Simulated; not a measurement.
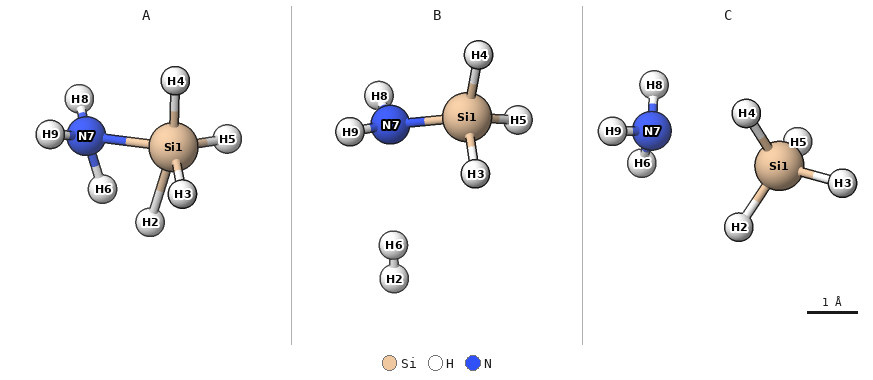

Three geometries of SiNH7: a saddle point and the two minima that it joins, in shuffled order. The picture is a ball-and-stick view, seen at a tilt. Sticks join atoms that are closer than about 1.2 times the sum of their covalent radii (a little more with hydrogen).

Stationary points at PBE0-D4/def2-TZVP, single-point energies with CCSD(T)/CBS, BLYP-D4, wB97X-V, wB97M-V, PBE0-D4, CAM-B3LYP-D4 (def2-TZVPP where no basis is named). The energies are electronic, without zero-point or thermal terms, and both ends are the minima reached downhill from the saddle, with any fragments still in contact. CCSD(T)/CBS stands for a frozen-core estimate: MP2 correlation extrapolated from def2-TZVPP and def2-QZVPP, CCSD(T) minus MP2 from the smaller set.

Question: Identify the saddle point and describe the reaction.

Answer: Frame A is the saddle point. Counted by bonded pieces, C holds NH₃ + SiH₄ and B holds H₂ + SiH₅N. From C over the saddle to B, bonds form: Si1–N7 (3.02 → 1.88 → 1.72 Å), H2–H6 (3.15 → 1.17 → 0.75 Å). Bonds break: Si1–H2 (1.48 → 1.87 → 4.23 Å), H6–N7 (1.01 → 1.19 → 2.72 Å). The saddle has one imaginary mode, 1352i cm⁻¹. With CCSD(T)/CBS the barrier is 2.04 eV from C and 2.19 eV from B, and B lies 0.15 eV below C.

```tsv
level	barrier from C (eV)	barrier from B (eV)	B less C (eV)
CCSD(T)/CBS	2.04	2.19	−0.15
BLYP-D4	1.88	2.01	−0.13
wB97X-V	2.01	2.12	−0.11
wB97M-V	1.98	2.09	−0.11
PBE0-D4	1.82	1.90	−0.08
CAM-B3LYP-D4	2.00	2.13	−0.12
```

Against CCSD(T)/CBS, wB97X-V comes closest on the barrier from C (−0.03 eV) and PBE0-D4 misses most (−0.22 eV).

Limits of the set-up: the start holds two separate molecules, 2.9 Å apart at their closest, whose relative position is a soft coordinate.

Wall times with 9 atoms in the input, where recorded: BLYP-D4/def2-TZVPP (3 runs), 0.7 to 0.8 s each; PBE0-D4/def2-TZVPP (3 runs), 0.85 to 1.1 s each; CAM-B3LYP-D4/def2-TZVPP (3 runs), 0.95 to 1.2 s each; wB97M-V/def2-TZVPP (3 runs), 2.5 to 2.7 s each; wB97X-V/def2-TZVPP (3 runs), 2.5 to 2.7 s each; PBE0-D4/def2-TZVP vibrational analysis (3 runs), 25 to 29 s each. They ran on 2 threads of Intel Xeon 6975P-C. This isn't a like-for-like benchmark. The hosts were shared, so the times are rough. The program was a development build.
